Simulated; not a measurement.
# Ionisation energy of 12 layers of CaS(110)

A slab of 12 layers of CaS(110) between vacuum on both sides (LDA, 8 × 6 k-points in the plane). The curve is the electrostatic potential energy of an electron, averaged over planes parallel to the surface; zero is the valence edge.

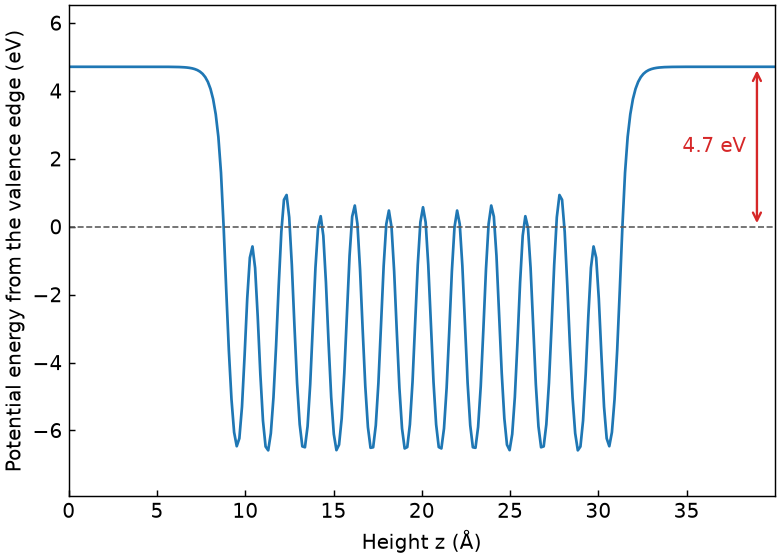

Away from the slab the potential is flat, and its height above the valence edge is the ionisation energy: 4.7 eV on both faces. Near the atoms the curve depends on how their cores are smoothed; only its flat parts count here. LDA puts the valence edge too high as a rule, so measured ionisation energies tend to be larger.

Unless a measurement is named, the values are calculated.

The run (SCF and DOS, LDA, CaS, 24 atoms, k-mesh 8×6×1, cutoff 420 eV) took 2.1 min on 4 threads of Arm Neoverse V1, shared host.
